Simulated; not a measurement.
# Calculations on GeH3OCl

Part 1: Relaxation

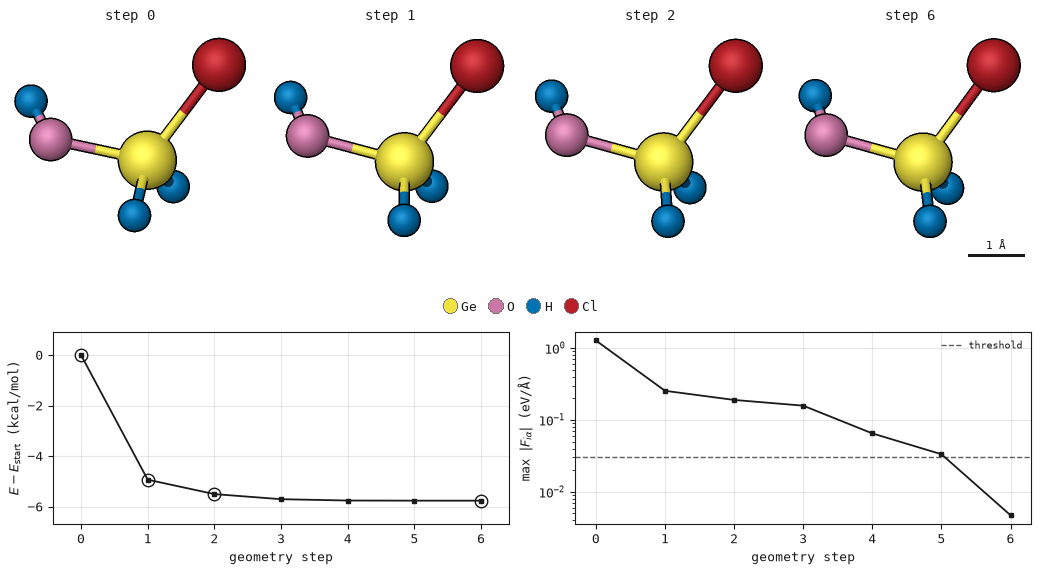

Frames of a relaxation of GeH₃OCl, marked on the history of the run. The picture is a ball-and-stick view, seen face on.

The run was meant to prepare an end point of a later path (reaction) calculation, from a guessed geometry; whether the relaxed structure still is that end point isn't judged here.

Method: RKS BLYP-D4/def2-SVP.

Input
```yaml
crystal:
  periodic: [false, false, false]
  atoms:
    - { symbol: Ge, position_ang: [0.258953, -0.051259, -0.00931] }
    - { symbol: O, position_ang: [0.72386, -0.080783, 1.701169] }
    - { symbol: H, position_ang: [-0.01102, -0.141417, 2.348384] }
    - { symbol: H, position_ang: [1.759723, 0.070709, -0.293998] }
    - { symbol: Cl, position_ang: [-0.904772, 1.73403, -0.541966] }
    - { symbol: H, position_ang: [-0.569144, -1.265979, -0.50098] }
basis:
  gaussian: { orbitals: def2-SVP }
hamiltonian:
  xc: blyp
  dispersion: d4
relax:
  f_tol: 0.03
  max_steps: 50
output:
  orbitals: {}
```

Run as
```bash
dft run input.yaml --threads 1 --pin off --max-ram 2048MiB --backend cpu --events-out ev --progress --plain --runs-dir out
```

Question: What happens along the run?

Answer: After 6 geometry steps the energy has fallen by 5.76 kcal/mol. The largest force component goes from 1.3 to 0.0047 eV/Å. The atom that moves furthest after the best rigid fit is H4 (0.30 Å). Largest moves by element: H 0.30 Å, O 0.13 Å, Ge 0.10 Å, Cl 0.10 Å. Among the contacts that change: Ge1–O2 1.773 → 1.797 Å, Ge1–H4 1.532 → 1.543 Å, Ge1–Cl5 2.197 → 2.202 Å. Among the angles between lasting bonds that change: O2–Ge1–H4 85.6° → 104.3°, H4–Ge1–H6 121.8° → 115.4°, H4–Ge1–Cl5 114.1° → 109.2°. From step 0 to 1: H4 moves most (0.20 Å), energy −4.93 kcal/mol. From step 1 to 2: H4 moves most (0.07 Å), energy −0.57 kcal/mol. From step 2 to 6: H3 moves most (0.07 Å), energy −0.26 kcal/mol.

| step | E − E(0), kcal/mol | largest force component, eV/Å |
| --- | --- | --- |
| 0 | 0.00 | 1.2717 |
| 1 | -4.93 | 0.2540 |
| 2 | -5.50 | 0.1895 |
| 3 | -5.70 | 0.1578 |
| 4 | -5.76 | 0.0649 |
| 5 | -5.76 | 0.0333 |
| 6 | -5.76 | 0.0047 |

Part 2: Relaxation

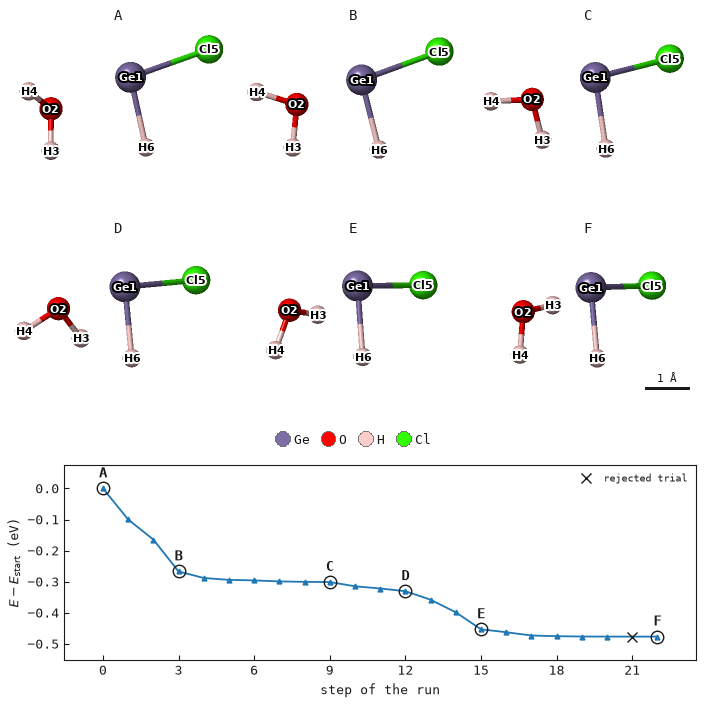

Frames of a relaxation of GeH3OCl, marked on the history of the run. Style: ball-and-stick. Shown from a free direction.

The run was meant to prepare an end point of a later path (reaction) calculation, from a guessed geometry; whether the relaxed structure still is that end point isn't judged here.

Method: RKS BLYP-D4/def2-SVP. Set-up: no spin polarisation; force threshold 0.03 eV/Å; at most 50 steps.

### What happens along the run?

Over 21 accepted moves (22 points after the start) the energy falls by 0.477 eV. The largest force component goes from 0.91 to 0.01 eV/Å. The line search rejected the trial step at point 21 of the run, counted from 0. H3 moves most after the best rigid fit: 1.55 Å. By element the largest moves are H 1.55 Å, Cl 1.04 Å, O 0.69 Å, Ge 0.23 Å. Among the contacts that change: Ge1–O2 2.950 → 2.295 Å, Ge1–Cl5 2.234 → 2.325 Å, O2–H3 0.979 → 0.993 Å, O2–H4 0.993 → 0.981 Å. The run took 23 s on 1 thread of Intel(R) Xeon(R) 6975P-C (Granite Rapids), on a shared host, peak memory 0.16 GiB. From step 0 to 3: O2 moves most (0.42 Å), energy −0.267 eV. From step 3 to 9: H3 moves most (0.42 Å), energy −0.034 eV. From step 9 to 12: H3 moves most (0.44 Å), energy −0.029 eV. From step 12 to 15: H3 moves most (0.51 Å), energy −0.123 eV. From step 15 to 22: H4 moves most (0.21 Å), energy −0.023 eV.

Limits of the set-up: the start holds two separate molecules, 2.8 Å apart at their closest, whose relative position is a soft coordinate.

Part 3: Path

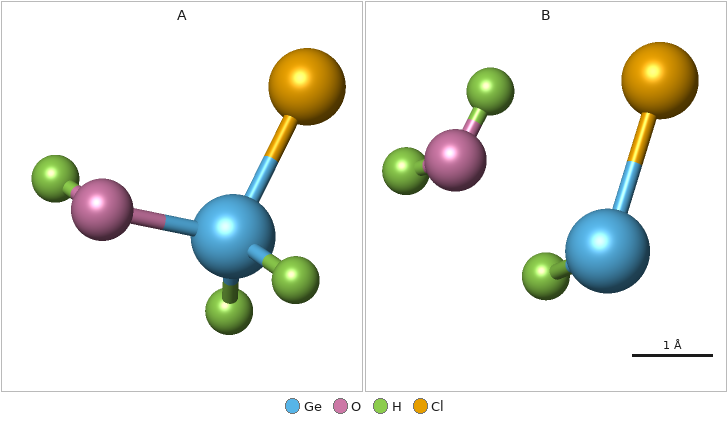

The two relaxed end points of a path for GeH₃OCl. A ball-and-stick model, seen at a tilt.

The calculation used RKS BLYP-D4/def2-SVP.

Set-up: 5 movable images; climbing image; force threshold 0.05 eV/Å; iteration limit 60.

Start:
```xyz
6

Ge    0.3471   -0.0494    0.0421
O     0.6599   -0.0878    1.8111
H    -0.1698   -0.1339    2.3263
H     1.7489    0.0804   -0.5907
Cl   -0.8438    1.7326   -0.4617
H    -0.4846   -1.2767   -0.4238
```

End:
```xyz
6

Ge    0.4778    0.4811   -0.8834
O     1.0990   -0.0343    1.2646
H     0.3189    0.4661    1.6204
H     0.8435   -0.9731    1.3910
Cl   -1.3564    1.3662    0.2392
H    -0.1252   -1.0407   -0.9285
```

Question: What barrier does the band find between them, and by what path?

Answer: Forward barrier 209.3 kJ/mol, backward barrier 164.9 kJ/mol, with image 2 at the top; the reaction energy is +44.5 kJ/mol. A hydrogen atom shifts from one atom to another. Breaking: Ge1–H4 (1.54 → 1.64 at the top → 2.72 Å). Forming: O2–H4 (2.64 → 1.48 at the top → 0.98 Å). The band converged in 15 iterations. The largest component of the band force went from 32 to 0.035 eV/Å. The climbing image converged on the top of the path. Its vibrational analysis gives one imaginary mode (1191i cm⁻¹), as a transition state must have.

Energies of the converged images:

```csv
image,path (Å),E (kJ/mol)
0,0.00,0.0
1,1.09,17.0
2,2.19,209.3
3,3.05,69.5
4,3.91,60.7
5,4.77,52.4
6,5.63,44.5
```

The geometry at the top of the path:

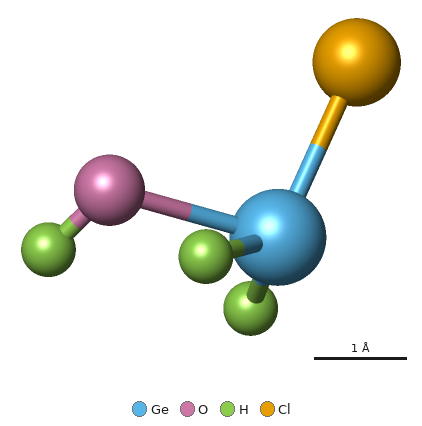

The run took 73 s on 1 thread of Intel(R) Xeon(R) 6975P-C (Granite Rapids), on a shared host, peak memory 0.16 GiB.
